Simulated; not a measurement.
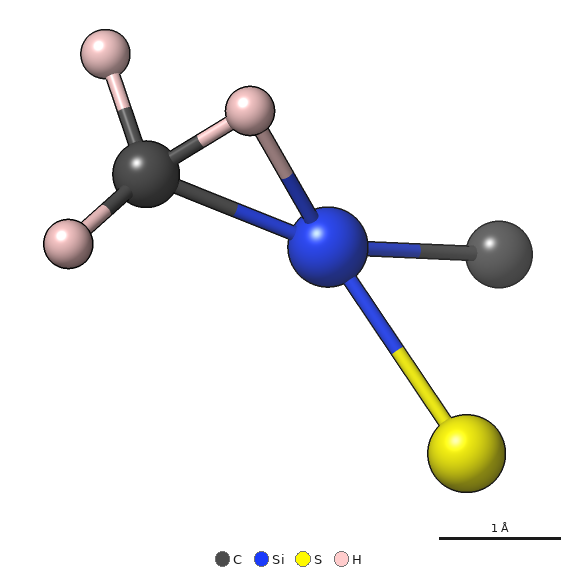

Starting geometry of the run.

Input file:

```yaml
crystal:
  periodic: [false, false, false]
  atoms:
    - {symbol: C, position_ang: [-1.030491, 1.176780, -0.156664]}
    - {symbol: Si, position_ang: [0.072614, -0.133050, -0.076210]}
    - {symbol: C, position_ang: [1.670892, -0.885699, 0.072210]}
    - {symbol: S, position_ang: [0.152445, -2.136581, -0.578962]}
    - {symbol: H, position_ang: [-2.031252, 1.060761, -0.556344]}
    - {symbol: H, position_ang: [-0.761129, 2.158515, 0.217734]}
    - {symbol: H, position_ang: [-0.742003, 0.871360, 0.816523]}
basis:
  gaussian: {orbitals: def2-SVPD}
total_charge: -1
hamiltonian: {xc: pbe, dispersion: d4}
relax: {f_tol: 0.03, max_steps: 250}
```

It was started with:

```sh
dft run in.yaml --threads 2 --pin off --events-out ev --progress --plain --max-ram 4352MiB
```

Output (its end):

```
mean field -20814.67268656 eV, -764.9251125392 hartree, gradient 1.3e-5 eV, S^2 0.000000; 3 other end points of the search recorded, 0 dependent functions left out
the calculation of the forces begins
reference -20814.67273189 eV, -764.9251142050 hartree; 23, 23 occupied and 92, 92 virtual orbitals, 1028 factors
Total energy: -20814.88065848 eV, -764.9327553662 hartree
Atom 0 at    -0.924765     1.021108     0.098224 Å, force     0.010674     0.000573    -0.000102 eV/Å
Atom 1 at     0.253806    -0.461927    -0.184131 Å, force     0.008083    -0.002778    -0.001917 eV/Å
Atom 2 at     1.991084    -0.023602    -0.221761 Å, force    -0.014208     0.000841     0.001715 eV/Å
Atom 3 at    -0.492664    -2.369309    -0.418199 Å, force     0.000604    -0.003358    -0.000190 eV/Å
Atom 4 at    -1.623224     1.120477    -0.757874 Å, force     0.003071     0.003679     0.008315 eV/Å
Atom 5 at    -0.348836     1.963680     0.204272 Å, force    -0.008188    -0.000961    -0.002655 eV/Å
Atom 6 at    -1.524326     0.861658     1.017757 Å, force    -0.000037     0.002004    -0.005168 eV/Å
Dipole moment:    -0.838028     0.516227     0.123420 e Å
```

Cost: the calculation behind this (7 atoms in its input) took 23 s of wall time on 2 threads of Intel Xeon 6975P-C. The host was shared, so the time is rough. The program was a development build.
